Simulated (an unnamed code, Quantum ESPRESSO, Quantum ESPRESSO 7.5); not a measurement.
## Work function of Cu(100), 5 layers, one monolayer of P on bridge sites

Wanted: work functions and the surface dipole of Cu(100), 5 layers, one monolayer of P on bridge sites at several levels, with their cost.

Program: Quantum ESPRESSO 7.5. Level of theory: plane-wave DFT, PBE, GBRV ultrasoft pseudopotentials (geometry and cross-check by the unnamed code with PAW datasets; geometry under PBE). Results are calculated unless marked as measured.

## Step 1: The structure

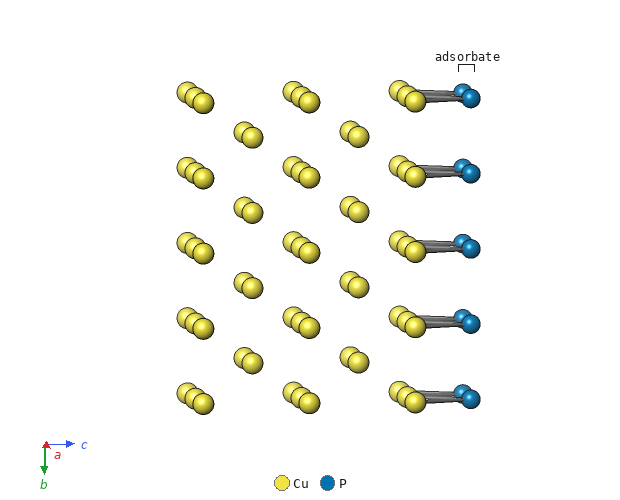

The starting structure, seen from the side, with the c axis across the page (copper yellow, phosphorus blue). 2×4×1 cells are drawn. Some periodic images of atoms are drawn too.

The cell holds 6 atoms: 5 Cu and 1 P. Its edges and angles: a = 2.553 Å, b = 2.553 Å, c = 26.220 Å, α = 90.0°, β = 90.0°, γ = 90.0°. It derives from Cu. Vacuum lies along c.

## Step 2: Relaxation with the unnamed code

A relaxation in the unnamed code fixes the structure of this slab for the runs on it.

input.yaml

```yaml
crystal:
  lattice:
    - [2.5526554801, 0.0, 0.0]
    - [0.0, 2.5526554801, 0.0]
    - [0.0, 0.0, 26.22]
  atoms:
    - { symbol: Cu, position: [0.0, 0.0, 0.3165522502] }
    - { symbol: Cu, position: [0.5, 0.5, 0.3853928299] }
    - { symbol: Cu, position: [0.0, 0.0, 0.4542334096] }
    - { symbol: Cu, position: [0.5, 0.5, 0.5230739893] }
    - { symbol: Cu, position: [0.0, 0.0, 0.591914569] }
    - { symbol: P, position: [0.5, 0.0, 0.6689803628] }
kpoints:
  mp_grid: { grid: [10, 10, 1] }
hamiltonian:
  xc: pbe
scf:
  occupations: { method: fermi_dirac, width: 0.1 }
  convergence: { dr2_threshold: 1.0e-08 }
efield:
  axis: 3
  dipole_correction: true
  ramp_position: 0.97
  ramp_width: 0.04
relax:
  f_tol: 0.01
  constraints: [{ sites: [0, 1, 2] }]
output:
  write_potential: true
  write_density: true
  volumetric_format: npy
```

Command:

```console
$ dft run input.yaml --threads 4 --pin off --max-ram 8192MiB --backend cpu --events-out ev --progress --plain --runs-dir out
```

Numbers of over 12 decimals in the logs are rounded to 6 here.

The program printed:

```text
Engine: dft, aarch64-unknown-linux-gnu
Pseudopotentials: kind: paw
Pseudopotential: Cu, paw, valence charge 19, recommended cutoff 420 eV (normal), Cu.paw
Pseudopotential: P, paw, valence charge 5, recommended cutoff 420 eV (normal), P.paw
Functional definition: PBE
  parameter kappa = 0.804
  parameter beta = 0.066725
  exchange = pbe_x(kappa = kappa, mu = beta*pi^2/3)
  correlation = pbe_c(beta = beta)
Crystal: 6 atoms, lattice volume = 170.851 Å³
Basis set: ecut = 420 eV, 3371 PW (Γ), exchange–correlation on 36×36×360 points (8 copies of the dense FFT grid, shifted against one another)
Bands: 60, of which v1, the nominal top of the filled ones, is band 50 counted from 1 (49 counted from 0)
Symmetry: 4 space group operations
Space group: Pmm2 (ITA 25), of the structure as read, at distance tolerance 5.5e-5 Å
k-points: 36 of 100
Non-local potential: Cu, projectors of the file, l = 0: 3, l = 1: 2, l = 2: 3, l = 3: 1
Non-local potential: P, projectors of the file, l = 0: 2, l = 1: 2, l = 2: 2
PAW form: soft (Blöchl's): semilocal exchange-correlation on the pseudo side does not see the compensation charge
PAW one-centre angular grid: Cu, 590 points (default); XC on 64 Gauss nodes
PAW one-centre angular grid: P, 110 points (default); XC on 64 Gauss nodes
Initial density: superposition of atomic densities (neutral atoms: chi_scale 0, normalization atom), corrected by the library's trained network
Initial wavefunctions: pseudopotential atomic-orbital guess
Functional: x = pbe(κ = 0.804, μ = 0.219515), c = pbe(β = 0.066725)
SCF iter   1: F=—  HF=-33880.538199 eV  |F-HF|=—  |Δ(HF+E_count)|=         —  Δρ=4.14e-3  dr2=3.87e-1  ethr=1.77e-3  p=-0.022 e·Å  D=-2.29e-2 V/Å  ΔV_dip=0.60 eV  dr2_dipole=2.07e-1  V_vac-E_F(+/−)=5.00/4.40 eV  ⟨swp⟩=8.5  Hψ=9550  notcnv=0  defer=32
efield: sawtooth ramp at fractional position 0.9700 (set: `efield.ramp_position`, or a place that a band, a saddle search or an elastic batch's reference lends), width 0.0400; the density the first Hamiltonian is built on has a dipole p = -0.022 e·Å; the dipole correction subtracts the counter field D = -2.29e-2 V/Å, which shifts the + side's vacuum level by +0.60 eV against the − side's; the planar-averaged density in the ramp window peaks in size at 4.4e-5 e/Å³
preconditioner: auto → LDOS  [metal: Δε(μ)=0.041 eV  Ē_g=8.008 eV  σ=0.100 eV  W_gap=0.10  n_scr=32 (ndim 8)  ℏωp=22.0 eV  f_vac=0.533  D(μ)=2.34/eV (n_scr^D=12)  β→1.0]
SCF iter   2: F=—  HF=-33880.534969 eV  |F-HF|=—  |Δ(HF+E_count)|=   3.23e-3  Δρ=3.32e-3  dr2=3.57e-2  ethr=3.87e-4  p=-0.010 e·Å  D=-1.02e-2 V/Å  ΔV_dip=0.27 eV  dr2_dipole=7.88e-3  V_vac-E_F(+/−)=4.82/4.55 eV  ⟨swp⟩=2.3  Hψ=2753  notcnv=0  defer=83
SCF iter   3: F=—  HF=-33880.535819 eV  |F-HF|=—  |Δ(HF+E_count)|=   8.50e-4  Δρ=3.39e-3  dr2=1.16e-2  ethr=3.57e-5  p=-0.008 e·Å  D=-8.36e-3 V/Å  ΔV_dip=0.22 eV  dr2_dipole=1.30e-4  V_vac-E_F(+/−)=4.76/4.54 eV  ⟨swp⟩=2.1  Hψ=3374  notcnv=0  defer=83
SCF iter   4: F=—  HF=-33880.533213 eV  |F-HF|=—  |Δ(HF+E_count)|=   2.61e-3  Δρ=7.64e-4  dr2=7.20e-4  ethr=1.16e-5  p=-0.009 e·Å  D=-9.01e-3 V/Å  ΔV_dip=0.24 eV  dr2_dipole=5.92e-5  V_vac-E_F(+/−)=4.77/4.53 eV  ⟨swp⟩=2.1  Hψ=3289  notcnv=0  defer=83
SCF iter   5: F=—  HF=-33880.533114 eV  |F-HF|=—  |Δ(HF+E_count)|=   9.85e-5  Δρ=1.98e-4  dr2=6.72e-5  ethr=7.20e-7  p=-0.008 e·Å  D=-8.65e-3 V/Å  ΔV_dip=0.23 eV  dr2_dipole=1.25e-5  V_vac-E_F(+/−)=4.77/4.54 eV  ⟨swp⟩=2.8  Hψ=3278  notcnv=0  defer=83
SCF iter   6: F=—  HF=-33880.533142 eV  |F-HF|=—  |Δ(HF+E_count)|=   2.79e-5  Δρ=1.21e-4  dr2=3.32e-5  ethr=6.72e-8  p=-0.008 e·Å  D=-8.28e-3 V/Å  ΔV_dip=0.22 eV  dr2_dipole=1.36e-6  V_vac-E_F(+/−)=4.76/4.54 eV  ⟨swp⟩=2.0  Hψ=3512  notcnv=0  defer=83
SCF iter   7: F=—  HF=-33880.533148 eV  |F-HF|=—  |Δ(HF+E_count)|=   5.54e-6  Δρ=4.95e-5  dr2=5.75e-6  ethr=3.32e-8  p=-0.008 e·Å  D=-8.21e-3 V/Å  ΔV_dip=0.22 eV  dr2_dipole=3.24e-8  V_vac-E_F(+/−)=4.76/4.55 eV  ⟨swp⟩=2.2  Hψ=2712  notcnv=0  defer=83
SCF iter   8: F=—  HF=-33880.533143 eV  |F-HF|=—  |Δ(HF+E_count)|=   5.04e-6  Δρ=2.10e-5  dr2=9.76e-7  ethr=5.75e-9  p=-0.008 e·Å  D=-8.19e-3 V/Å  ΔV_dip=0.21 eV  dr2_dipole=9.25e-9  V_vac-E_F(+/−)=4.76/4.55 eV  ⟨swp⟩=2.2  Hψ=3109  notcnv=0  defer=78
SCF iter   9: F=—  HF=-33880.533143 eV  |F-HF|=—  |Δ(HF+E_count)|=   4.73e-7  Δρ=7.40e-6  dr2=1.78e-7  ethr=9.76e-10  p=-0.008 e·Å  D=-8.17e-3 V/Å  ΔV_dip=0.21 eV  dr2_dipole=1.78e-8  V_vac-E_F(+/−)=4.76/4.55 eV  ⟨swp⟩=2.0  Hψ=3029  notcnv=0  defer=78
SCF iter  10: F=—  HF=-33880.533143 eV  |F-HF|=—  |Δ(HF+E_count)|=   1.35e-7  Δρ=5.89e-6  dr2=5.08e-8  ethr=1.78e-10  p=-0.008 e·Å  D=-8.16e-3 V/Å  ΔV_dip=0.21 eV  dr2_dipole=4.17e-9  V_vac-E_F(+/−)=4.76/4.55 eV  ⟨swp⟩=2.0  Hψ=3086  notcnv=0  defer=78
SCF iter  11: F=-33880.533143 eV  HF=-33880.533143 eV  |F-HF|=3.89e-8  |Δ(HF+E_count)|=   2.60e-8  Δρ=2.20e-6  dr2=9.10e-9  ethr=1.00e-11  p=-0.008 e·Å  D=-8.16e-3 V/Å  ΔV_dip=0.21 eV  dr2_dipole=1.02e-10  V_vac-E_F(+/−)=4.76/4.55 eV  ⟨swp⟩=8.1  Hψ=15614  notcnv=0
SCF 1 converged in 11 iterations: F = -33880.533143 eV  dr2 = 9.10e-9
  greatest PAW one-centre occupation: 1.000 electrons in one spin orbital (limit 2), on the Cu atom at site 0 (counted from 0), in its partial waves of l = 0
relax step   1: F+E_penalty+E_count = -33880.53314344 eV  Δ(F+E_penalty+E_count) = +0.000e0 eV  max|allowed force component| = 2.044e-1 eV/Å  Δτ_max = 0.0000 Å  (11 SCF iters, accepted)
Initial density: handed on by an earlier stage of this run
Initial wavefunctions: those handed on with the density
iter 1 solved again at ethr=3.40e-6 eV; its pass at ethr=3.10e-3 eV (dr2=3.40e-3 eV) is discarded
SCF iter   1: F=—  HF=-33880.538142 eV  |F-HF|=—  |Δ(HF+E_count)|=         —  Δρ=1.78e-3  dr2=3.41e-3  ethr=3.40e-6  p=-0.008 e·Å  D=-8.16e-3 V/Å  ΔV_dip=0.21 eV  dr2_dipole=8.85e-5  V_vac-E_F(+/−)=4.76/4.55 eV  ⟨swp⟩=3.0  Hψ=7452  notcnv=0  defer=85
efield: sawtooth ramp at fractional position 0.9700 (set: `efield.ramp_position`, or a place that a band, a saddle search or an elastic batch's reference lends), width 0.0400; the density the first Hamiltonian is built on has a dipole p = -0.008 e·Å; the dipole correction subtracts the counter field D = -8.16e-3 V/Å, which shifts the + side's vacuum level by +0.21 eV against the − side's; the planar-averaged density in the ramp window peaks in size at 3.1e-5 e/Å³
preconditioner: auto → LDOS  [metal: Δε(μ)=0.036 eV  Ē_g=7.996 eV  σ=0.100 eV  W_gap=0.09  n_scr=32 (ndim 8)  ℏωp=22.0 eV  f_vac=0.531  D(μ)=2.68/eV (n_scr^D=14)  β→1.0]
[...]
SCF iter   5: F=—  HF=-33880.538760 eV  |F-HF|=—  |Δ(HF+E_count)|=   2.06e-4  Δρ=1.13e-4  dr2=2.68e-5  ethr=4.00e-7  p=-0.008 e·Å  D=-8.22e-3 V/Å  ΔV_dip=0.22 eV  dr2_dipole=2.06e-7  V_vac-E_F(+/−)=4.76/4.55 eV  ⟨swp⟩=2.1  Hψ=3882  notcnv=0  defer=84
SCF iter   6: F=—  HF=-33880.538740 eV  |F-HF|=—  |Δ(HF+E_count)|=   1.93e-5  Δρ=4.15e-5  dr2=1.85e-6  ethr=2.68e-8  p=-0.008 e·Å  D=-8.14e-3 V/Å  ΔV_dip=0.21 eV  dr2_dipole=9.86e-8  V_vac-E_F(+/−)=4.76/4.55 eV  ⟨swp⟩=2.7  Hψ=3548  notcnv=0  defer=84
SCF iter   7: F=—  HF=-33880.538756 eV  |F-HF|=—  |Δ(HF+E_count)|=   1.55e-5  Δρ=1.43e-5  dr2=3.42e-7  ethr=1.85e-9  p=-0.008 e·Å  D=-8.14e-3 V/Å  ΔV_dip=0.21 eV  dr2_dipole=5.97e-8  V_vac-E_F(+/−)=4.76/4.55 eV  ⟨swp⟩=2.4  Hψ=3312  notcnv=0  defer=84
SCF iter   8: F=—  HF=-33880.538756 eV  |F-HF|=—  |Δ(HF+E_count)|=   2.72e-7  Δρ=3.64e-6  dr2=1.98e-8  ethr=3.42e-10  p=-0.008 e·Å  D=-8.14e-3 V/Å  ΔV_dip=0.21 eV  dr2_dipole=6.14e-11  V_vac-E_F(+/−)=4.76/4.55 eV  ⟨swp⟩=2.0  Hψ=2992  notcnv=0  defer=84
SCF iter   9: F=—  HF=-33880.538756 eV  |F-HF|=—  |Δ(HF+E_count)|=   1.27e-7  Δρ=2.59e-6  dr2=1.10e-8  ethr=1.00e-11  p=-0.008 e·Å  D=-8.14e-3 V/Å  ΔV_dip=0.21 eV  dr2_dipole=1.91e-13  V_vac-E_F(+/−)=4.76/4.55 eV  ⟨swp⟩=9.3  Hψ=14826  notcnv=0
SCF iter  10: F=-33880.538756 eV  HF=-33880.538756 eV  |F-HF|=3.31e-9  |Δ(HF+E_count)|=   6.12e-8  Δρ=1.01e-6  dr2=3.29e-9  ethr=1.00e-11  p=-0.008 e·Å  D=-8.13e-3 V/Å  ΔV_dip=0.21 eV  dr2_dipole=1.59e-10  V_vac-E_F(+/−)=4.76/4.55 eV  ⟨swp⟩=8.6  Hψ=13592  notcnv=0
SCF 3 converged in 10 iterations: F = -33880.538756 eV  dr2 = 3.29e-9
relax step   3: F+E_penalty+E_count = -33880.53875618 eV  Δ(F+E_penalty+E_count) = -2.088e-3 eV  max|allowed force component| = 1.656e-2 eV/Å  Δτ_max = 0.0424 Å  (10 SCF iters, accepted)
SCF iter   1: F=—  HF=-33880.538773 eV  |F-HF|=—  |Δ(HF+E_count)|=         —  Δρ=1.35e-4  dr2=3.41e-5  ethr=2.09e-7  p=-0.008 e·Å  D=-8.13e-3 V/Å  ΔV_dip=0.21 eV  dr2_dipole=1.50e-6  V_vac-E_F(+/−)=4.76/4.55 eV  ⟨swp⟩=3.3  Hψ=4797  notcnv=0  defer=84
efield: sawtooth ramp at fractional position 0.9700 (set: `efield.ramp_position`, or a place that a band, a saddle search or an elastic batch's reference lends), width 0.0400; the density the first Hamiltonian is built on has a dipole p = -0.008 e·Å; the dipole correction subtracts the counter field D = -8.13e-3 V/Å, which shifts the + side's vacuum level by +0.21 eV against the − side's; the planar-averaged density in the ramp window peaks in size at 2.5e-5 e/Å³
preconditioner: auto → LDOS  [metal: Δε(μ)=0.016 eV  Ē_g=7.982 eV  σ=0.100 eV  W_gap=0.04  n_scr=32 (ndim 8)  ℏωp=22.0 eV  f_vac=0.530  D(μ)=2.69/eV (n_scr^D=14)  β→1.0]
SCF iter   2: F=—  HF=-33880.538774 eV  |F-HF|=—  |Δ(HF+E_count)|=   7.13e-7  Δρ=1.34e-4  dr2=1.80e-5  ethr=3.41e-8  p=-0.008 e·Å  D=-8.12e-3 V/Å  ΔV_dip=0.21 eV  dr2_dipole=3.29e-8  V_vac-E_F(+/−)=4.76/4.55 eV  ⟨swp⟩=2.0  Hψ=4279  notcnv=0  defer=84
SCF iter   3: F=—  HF=-33880.538763 eV  |F-HF|=—  |Δ(HF+E_count)|=   1.05e-5  Δρ=1.14e-4  dr2=1.52e-5  ethr=1.80e-8  p=-0.008 e·Å  D=-8.16e-3 V/Å  ΔV_dip=0.21 eV  dr2_dipole=8.56e-7  V_vac-E_F(+/−)=4.76/4.55 eV  ⟨swp⟩=2.4  Hψ=3905  notcnv=0  defer=84
SCF iter   4: F=—  HF=-33880.538782 eV  |F-HF|=—  |Δ(HF+E_count)|=   1.93e-5  Δρ=5.59e-5  dr2=3.81e-6  ethr=1.52e-8  p=-0.008 e·Å  D=-8.16e-3 V/Å  ΔV_dip=0.21 eV  dr2_dipole=2.21e-7  V_vac-E_F(+/−)=4.76/4.55 eV  ⟨swp⟩=2.0  Hψ=2387  notcnv=0  defer=84
SCF iter   5: F=—  HF=-33880.538773 eV  |F-HF|=—  |Δ(HF+E_count)|=   9.14e-6  Δρ=1.78e-5  dr2=5.44e-7  ethr=3.81e-9  p=-0.008 e·Å  D=-8.16e-3 V/Å  ΔV_dip=0.21 eV  dr2_dipole=5.78e-8  V_vac-E_F(+/−)=4.76/4.55 eV  ⟨swp⟩=2.0  Hψ=2997  notcnv=0  defer=84
SCF iter   6: F=—  HF=-33880.538773 eV  |F-HF|=—  |Δ(HF+E_count)|=   1.28e-7  Δρ=2.96e-6  dr2=1.99e-8  ethr=5.44e-10  p=-0.008 e·Å  D=-8.15e-3 V/Å  ΔV_dip=0.21 eV  dr2_dipole=1.09e-9  V_vac-E_F(+/−)=4.76/4.55 eV  ⟨swp⟩=2.0  Hψ=3305  notcnv=0  defer=84
SCF iter   7: F=-33880.538773 eV  HF=-33880.538773 eV  |F-HF|=6.07e-8  |Δ(HF+E_count)|=   1.26e-7  Δρ=1.59e-6  dr2=4.50e-9  ethr=1.00e-11  p=-0.008 e·Å  D=-8.15e-3 V/Å  ΔV_dip=0.21 eV  dr2_dipole=7.69e-10  V_vac-E_F(+/−)=4.76/4.55 eV  ⟨swp⟩=9.8  Hψ=15152  notcnv=0
SCF 4 converged in 7 iterations: F = -33880.538773 eV  dr2 = 4.50e-9
relax step   4: F+E_penalty+E_count = -33880.53877350 eV  Δ(F+E_penalty+E_count) = -1.732e-5 eV  max|allowed force component| = 4.058e-3 eV/Å  Δτ_max = 0.0029 Å  (7 SCF iters, accepted)
NSCF: frozen V_eff on 36 k-points
the band table was solved once a step of the walk had ended and its energy, with any forces and stress, was formed, with the checks that follow a solve (11076 applications of the Hamiltonian). They found nothing against the state; the energy, forces and stress were not computed again (output.eigenvalues in the input reference)
WARN: The output density's exchange-correlation potential varies sharply where the density is thin. Do not read a vacuum level from v_tot or v_xc, or from such a field of the output density. On a cell that repeats whose density bears no net charge and no dipole along the vacuum's axis use v_es (v_loc + v_h of the components); under efield.dipole_correction with no amplitude use v_es + v_field, which holds any externa [...]
SCF converged after 7 iterations
Free energy (F): -33880.538773 eV
Harris-Foulkes:  -33880.538773 eV  (|F-HF|=6.07e-8)
Internal energy: -33880.451271 eV  (E = F + TS)
E sigma→0 (E₀):  -33880.495022 eV
Entropy (-TS):   -0.087502 eV (-14.584 meV/atom)
Fermi energy:    4.116466 eV
Dipole field:    D = -0.008194 V/Å  (p = -0.007736 e·Å, saw-weighted, corrected)
Work function:   Φ+ = 4.7601 eV   Φ− = 4.5452 eV
Levels:          The Fermi level and band energies are counted from a zero that moves with the ramp; work functions are not
--- Per-component energies (eV) ---
  E_band       = -3005.270528
  E_kinetic    = 1567.005878
  E_local      = -261204.619270  (includes V_loc(G=0)·N_el)
  E_nonlocal   = 1985.489617
  E_hartree    = 128777.198975
  E_xc         = -506.925681
  E_vxc        = -635.479530  (∫ρ·V_xc dr)
  E_paw        = -8886.246728  (= ΣΔE_a)
  E_vpaw       = -2271.570062  (= ΣTr[D̂ρ^β])
  E_aug_tail   = 0.001377  (compensation charges beyond the density's cutoff)
  E_efield     = 0.000032  (sawtooth field / dipole correction)
  E_vefield    = -0.520401  (∫n·V_field dr)
  E_ewald      = 104387.644529
  E_smearing   = -0.087502  (= −TS)
  E_closure    = -0.000000  (closes the sum)
  Σ components = -33880.538773   (vs F -33880.538773, Δ=0.00e0)
--- Forces (eV/Å), atoms counted from 1 ---
  atom   1  Cu     0.00000000     0.00000000     0.12171519
  atom   2  Cu     0.00000000     0.00000000    -0.21615986
  atom   3  Cu     0.00000000     0.00000000     0.09457608
  atom   4  Cu     0.00000000     0.00000000    -0.00362228
  atom   5  Cu     0.00000000     0.00000000    -0.00058072
  atom   6  P      0.00000000     0.00000000     0.00405811
  max |Σ_I F_I| component: 1.35e-5 eV/Å
--- Band table (eV; the first three rows and the last of 36) ---
  k-point 0: bands = [... 46 lower, 2.4307, 2.6408, 2.6426, 2.6832, 2.7394, 4.7706, 7.6028, 8.4836, ... 6 higher]
  k-point 1: bands = [... 46 lower, 2.4016, 2.4123, 2.6023, 2.6818, 3.3133, 5.2396, 7.1505, 7.9347, ... 6 higher]
  k-point 2: bands = [... 46 lower, 2.3993, 2.5441, 2.6258, 2.6661, 4.1175, 4.3532, 6.2679, 8.5836, ... 6 higher]
  k-point 35: bands = [... 46 lower, 2.6982, 3.0657, 5.1813, 5.8522, 6.7109, 6.8678, 8.4613, 8.6408, ... 6 higher]
--- Relaxed structure (4 steps of the walk, 4 accepted, 0 SCFs on fresh bases) ---
  F+E_penalty+E_count = -33880.53877350 eV   max|allowed force component| = 4.058e-3 eV/Å
  atoms:
    - { symbol: Cu, position: [0.0, 0.0, 0.3165522502] }
    - { symbol: Cu, position: [0.5, 0.5, 0.3853928299] }
    - { symbol: Cu, position: [0.0, 0.0, 0.4542334096] }
    - { symbol: Cu, position: [0.5, 0.5, 0.523994] }
    - { symbol: Cu, position: [0.0, 0.0, 0.594601] }
    - { symbol: P, position: [0.5, 0.0, 0.671349] }
```

Elapsed: 39 s, on 4 threads of Arm Neoverse V2, shared host; peak memory 0.71 GiB; 2.5 min of CPU time.

Step by step:

```csv
step,energy less that of the first step (eV),largest force component (eV/Å)
1,0.0000,0.2044
2,-0.0035,0.1303
3,-0.0056,0.0166
4,-0.0056,0.0041
```

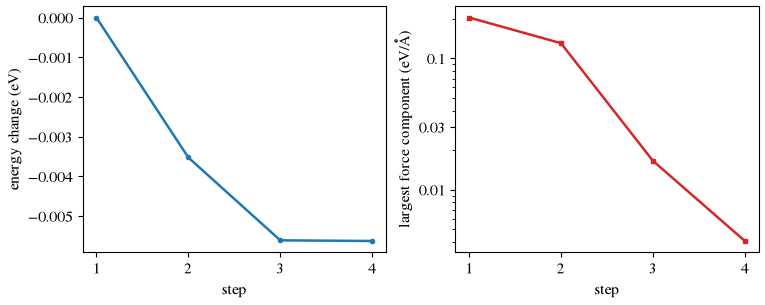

Energy and largest force along the relaxation.

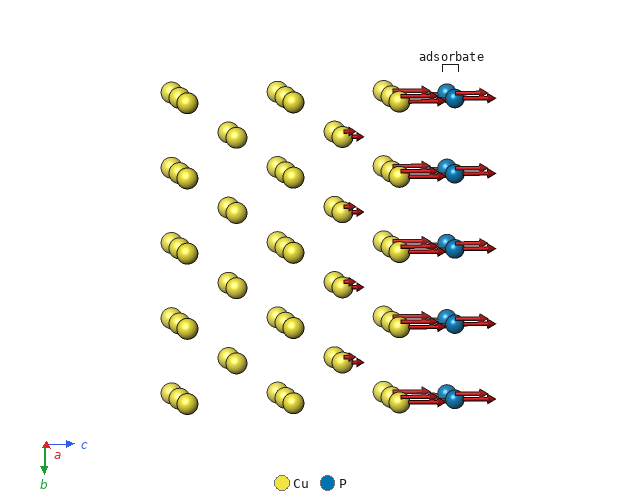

Displacements in the relaxation, exaggerated; the longest in the cell stands for 0.07 Å. 2×4×1 cells are drawn. Some periodic images of atoms are drawn too.

The atoms that moved most (Å):

```csv
atom,dx,dy,dz,length
Cu5,0.000,0.000,0.070,0.070
P6,0.000,0.000,0.062,0.062
Cu4,0.000,0.000,0.024,0.024
```

Final coordinates:

```xyz
6
Lattice="2.5527 0.0000 0.0000 0.0000 2.5527 0.0000 0.0000 0.0000 26.2200" Properties=species:S:1:pos:R:3
Cu    0.0000    0.0000    8.3000
Cu    1.2763    1.2763   10.1050
Cu    0.0000    0.0000   11.9100
Cu    1.2763    1.2763   13.7391
Cu    0.0000    0.0000   15.5904
P     1.2763    0.0000   17.6028
```

 Held were the atoms numbered 1, 2 and 3; the forces quoted are those on the free ones.

Numbers from this step:

```
free energy                     : -33880.5388 eV
energy at zero smearing         : -33880.4950 eV
smearing term TS                : 0.08750 eV
Fermi energy                    : 4.116 eV
symmetry operations             : 4
work function of the upper face : 4.760 eV
work function of the lower face : 4.545 eV
dipole along the normal         : -0.007736 e·Å
```

[end of part 1 of 7]

[Logs are printed without paths, hosts, clocks, repeated set-up lines and the standing remarks that a program may print on its own settings, such as how far it seeks lower states.]

[Hosts, paths, dates, database ids (printed as entryN), source tags and the programs' standing remarks are cut or masked in the printed files.]

[Maps of the electrostatic potential energy from the unnamed code leave out the sawtooth potential of an applied field or a dipole correction, so their vacuum need not be flat; planar profiles and work functions include it.]
